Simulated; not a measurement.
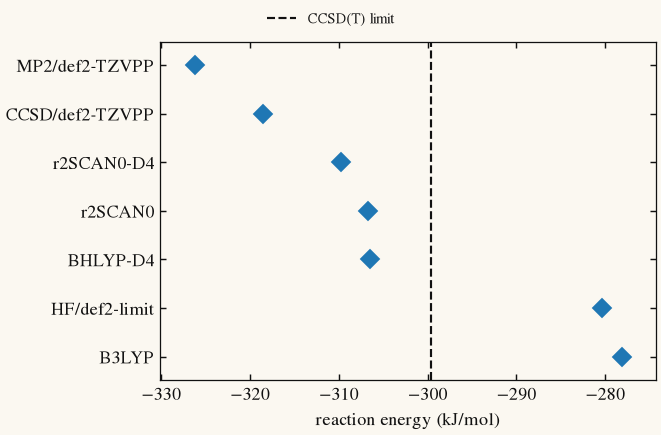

Electronic reaction energy of GaCl₃ ([Cl][Ga]([Cl])[Cl]) + Cl⁻ ([Cl-]) → GaCl₄⁻ ([Cl][Ga-]([Cl])([Cl])[Cl]) (SMILES in brackets) at several levels (functionals in def2-TZVPP, with diffuse functions for anions, unless a basis is named), isolated molecules at PBE0-D4 triple-zeta geometries, minima by their frequencies, no zero-point or thermal terms. The line is frozen-core CCSD(T) at the basis limit (MP2 extrapolated from triple and quadruple zeta, plus CCSD(T) less MP2 in a smaller set). No dispersion term is added to r2SCAN0 and B3LYP. The distance of MP2/def2-TZVPP and CCSD/def2-TZVPP to the limit includes basis error. The limit lies 24.0 kJ/mol from CCSD(T)/def2-TZVPP, so the line itself is uncertain by a part of that.

Q: What range do the values span, the line included?

A: From −326.2 kJ/mol (MP2/def2-TZVPP) to −278.1 kJ/mol (B3LYP).

Q: What do zero-point energy and temperature add?

A: Zero-point change 2.3 kJ/mol; at 298.15 K and 1 bar the CCSD(T) limit plus thermal terms gives an enthalpy of reaction of −298.4 and a free energy of −263.3 kJ/mol (harmonic PBE0-D4 modes, ideal gas).

Note: no scalar relativity up to krypton; outer-core shells are correlated without core-valence functions, which makes the correlated values less sure.
